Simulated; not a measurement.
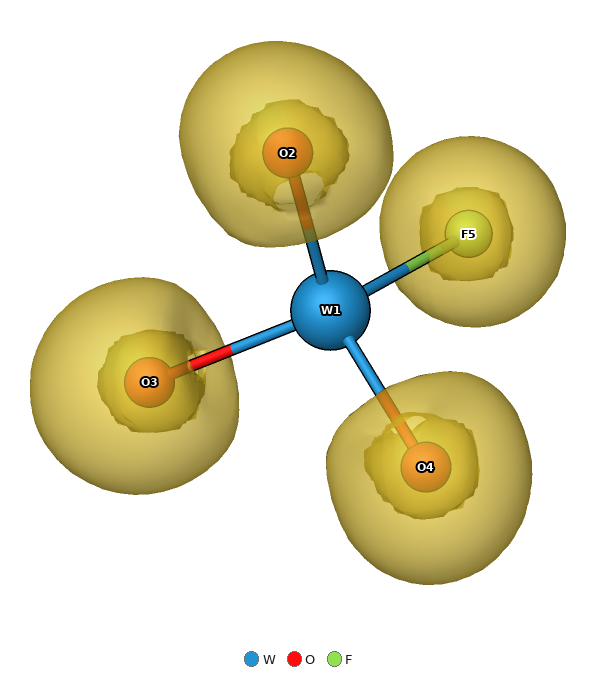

FO3W (charge −1). Isosurface of the electron localisation function at 0.75 (yellow), seen at an oblique angle. Only the valence region is drawn (cores and ρ < 0.01 e/Å³ removed).

Geometry: r2SCAN-D4/def2-SVPD; core potentials replace the inner electrons of W.

Level of theory: RKS PBE0-D4/def2-TZVPD.

```yaml
atoms:
  - { symbol: W, position_ang: [0.0129, 0.0223, 0.0093] }
  - { symbol: O, position_ang: [0.0293, 0.0133, 1.7661] }
  - { symbol: O, position_ang: [1.6673, 0.0414, -0.5815] }
  - { symbol: O, position_ang: [-0.8146, 1.4672, -0.5510] }
  - { symbol: F, position_ang: [-0.8949, -1.5441, -0.6429] }
```

What do the ELF domains correspond to?

The ELF exceeds this value in one region wrapped around F (its valence shell) and three regions wrapped around O (the valence shell of each).

Values along some short contacts:
W–O (1.76 Å): the ELF peaks at about 0.80 in the valence shell of O, 0.5 Å from its nucleus, and drops to about 0.35 between the two atoms. W–F (1.92 Å): the ELF peaks at about 0.80 in the valence shell of F, 0.5 Å from its nucleus, and drops to about 0.20 between the two atoms.

Timing: the PBE0-D4/def2-TZVPD single point behind this (5 atoms in its input) needed 2.4 s of wall time on 4 threads of Arm Neoverse V2. Launch command: `dft run in.yaml --threads 4 --pin off --events-out ev --progress --plain --max-ram 3916MiB`. The host was shared with other jobs. The program was a development build.
